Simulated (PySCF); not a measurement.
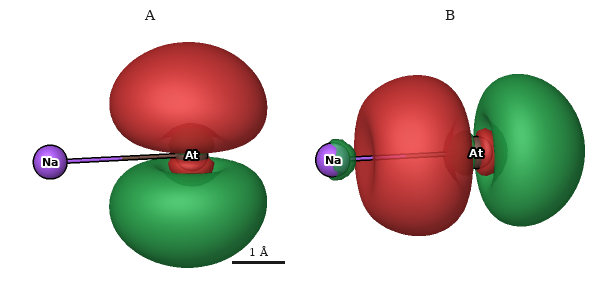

NaAt. Two frontier orbitals, each drawn at the value that holds 80 % of its norm (green and red are the two phases), in no order; of a degenerate pair one member is drawn.

Core potentials replace the inner electrons of At.

Method: PBE0/cc-pVDZ(-PP), non-relativistic Hamiltonian with scalar-relativistic core potentials where named, at a bond length of 2.818 Å in PySCF 2.14.0.

Question: Name the orbitals and rank them from lowest to highest energy.

Answer: Orbital B: σ, occupied, −6.25 eV; mainly on At (85 %).
Orbital A: π, occupied, −5.59 eV; mainly on At (95 %).
